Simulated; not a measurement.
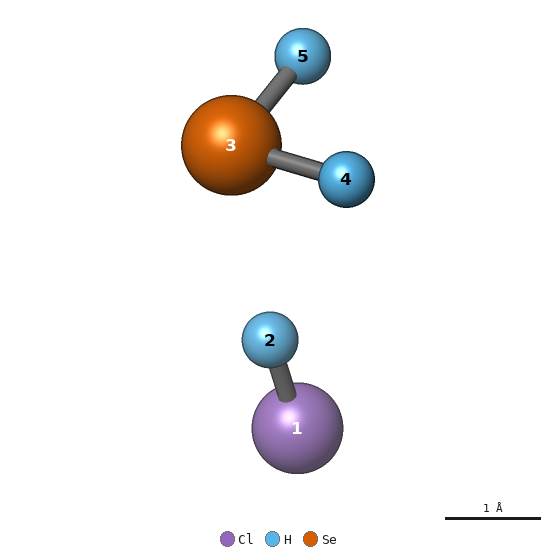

Figure made from data computed with an electronic-structure code.

Atoms carry their numbers in the input. Geometry: a pair of rigid molecules at a changed separation.

Which atoms are bonded, and how long are the bonds?

| bond | length (Å) | order |
| --- | --- | --- |
| Cl1–H2 | 1.299 | single |
| Se3–H4 | 1.468 | single |
| Se3–H5 | 1.468 | single |

The PBE-D4/def2-TZVPPD run behind this (5 atoms in its input) took 1.4 s (wall time) on 2 threads of Arm Neoverse V1. The host was shared with other jobs. The program was a development build.
